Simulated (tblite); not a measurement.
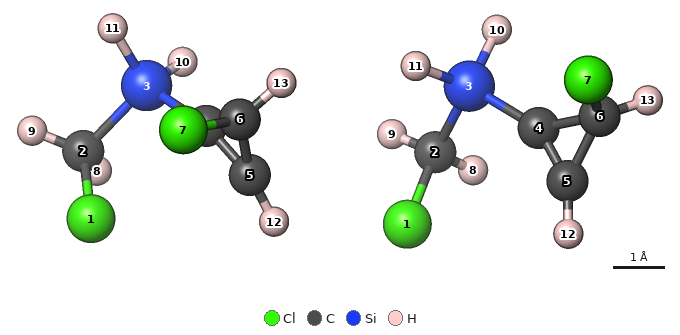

Two geometries of C4H6Cl2Si, drawn at one scale. One is the start of a relaxation, the other its converged end. The picture is a ball-and-stick view, seen from a free direction.

These are results of GFN2-xTB geometry optimisation, gas phase (tblite 0.8.0), not measurements. 

**Which geometry has the lower energy?**

The right one is the relaxed one. After 145 geometry steps the energy has fallen by 34.8 kJ/mol. Cl7 moves most after the best rigid fit: 1.62 Å. By element the largest moves are Cl 1.62 Å, H 1.26 Å, C 0.59 Å, Si 0.51 Å. Near-neighbour distances that change, for instance: C2–Si3 1.870 → 1.914 Å, C2–H8 1.119 → 1.088 Å, C4–C5 1.344 → 1.314 Å, Si3–H11 1.487 → 1.461 Å. Among the angles between lasting bonds that change: Cl7–C6–H13 118.6° → 109.4°, C5–C6–H13 116.3° → 123.8°, C4–C6–H13 117.9° → 123.2°. Among other motions, torsion angles change about Si3–C4 by about 75°, C2–Si3 by about 40°.

The GFN2-xTB geometry optimisation behind this (13 atoms in its input) needed 1.8 s of wall time on one thread of Arm Neoverse N1, with a peak memory of 0.18 GiB. The host was shared, so the time is rough.
